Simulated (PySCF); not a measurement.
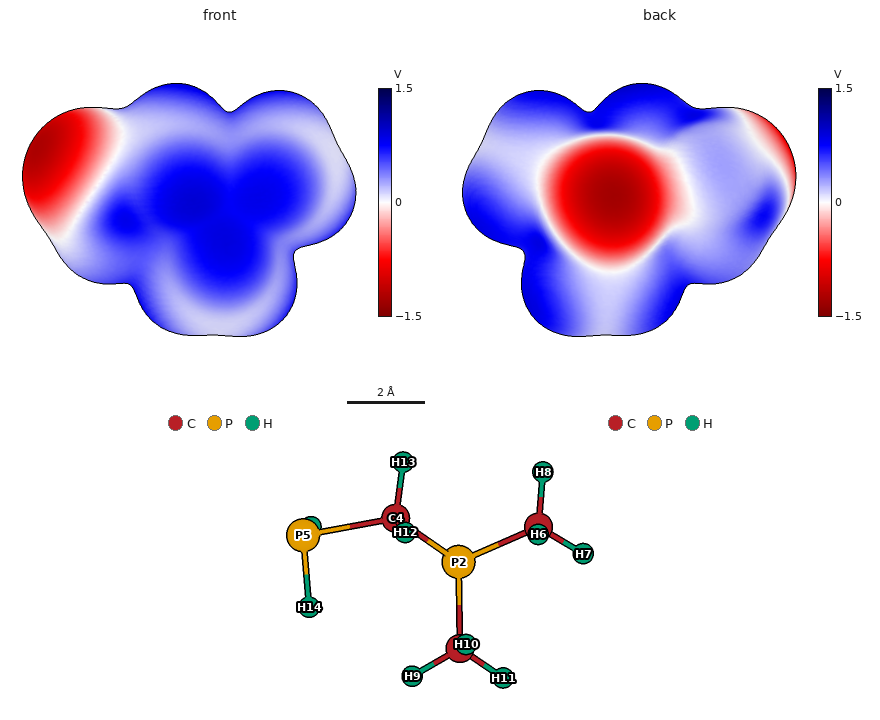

The picture shows: C3H10P2 (SMILES CP(C)CP). The electrostatic potential painted on the density surface at 0.002 e/bohr³, seen from the front and from behind; the colour scale runs from red (negative) to blue (positive). The bare structure is drawn below in the same view.

Geometry: GFN2-xTB.

Level of theory: PySCF 2.14.0, PBE0/pcSseg-1, SCF density, gas phase, non-relativistic.

```xyz
15

C    -1.5499   -1.0556   -0.6973
P     0.1768   -0.3923   -0.7684
C    -0.2484    1.4073   -0.8133
C     0.5514   -0.5502    1.0538
P     2.2731   -0.0344    1.5223
H    -2.1320   -0.5641    0.0819
H    -2.0268   -0.8940   -1.6624
H    -1.5163   -2.1266   -0.5059
H     0.6587    2.0023   -0.7250
H    -0.9375    1.6708   -0.0112
H    -0.7074    1.6276   -1.7757
H    -0.1669    0.0138    1.6589
H     0.4594   -1.6074    1.3271
H     2.2662    1.1831    0.8415
H     2.8950   -0.6725    0.4517
```

Q: Describe the electrostatic potential map.

A: The most negative region (about −1.3 V, or −30 kcal/mol for a unit charge) lies over P2, the most positive (about +0.9 V, or +21 kcal/mol for a unit charge) over H10, H12 and H13.

Q: What dipole moment does the calculation give?

A: Its dipole moment is 1.72 D.

The PBE0/pcSseg-1 NMR shielding run behind this (15 atoms in its input) needed 59 s (wall time) on one thread (processor not recorded).
